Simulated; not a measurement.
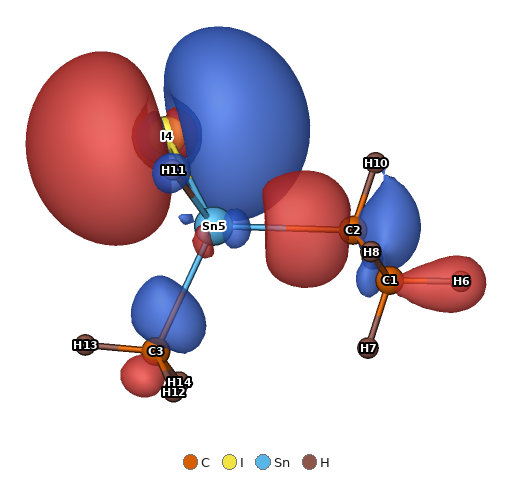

The picture shows: C3H9ISn. The HOMO at ±0.08 Å⁻³ᐟ² (blue and red are the two phases), seen at a tilt.

Geometry: PBE0-D3(BJ)/def2-SVP; core potentials replace the inner electrons of I and Sn.

Theory: isolated molecule in a Gaussian basis; Kohn-Sham density functional theory, functional PBE0.

```csv
atom,x (Å),y (Å),z (Å)
C,-0.1256,0.3468,-2.1542
C,-1.3950,-0.2161,-1.5299
C,-0.4012,0.3885,1.8653
I,-4.1554,-0.5077,1.2383
Sn,-1.8922,0.7085,0.3554
H,0.1022,-0.1483,-3.1126
H,0.7534,0.2063,-1.5046
H,-0.2100,1.4254,-2.3630
H,-1.3078,-1.2960,-1.3321
H,-2.2668,-0.0835,-2.1888
H,-2.2843,2.3732,0.1832
H,0.5506,0.8438,1.5546
H,-0.7278,0.8419,2.8109
H,-0.2580,-0.6905,2.0135
```

> What is the character of this orbital?

By Hirshfeld shares it lies mainly on I4 (about 80 %), Sn5 (about 5 %) and C2 (about 5 %); largely a lone pair of I4. Its energy is −7.14 eV.

Cost: the run behind this (14 atoms in its input) took 13 s on 2 threads of Arm Neoverse V1. Launch command: `dft run input.yaml --threads 2 --pin off --max-ram 4350MiB --events-out events.jsonl --progress --plain --runs-dir runs`. The host was shared, and the program was a development build.
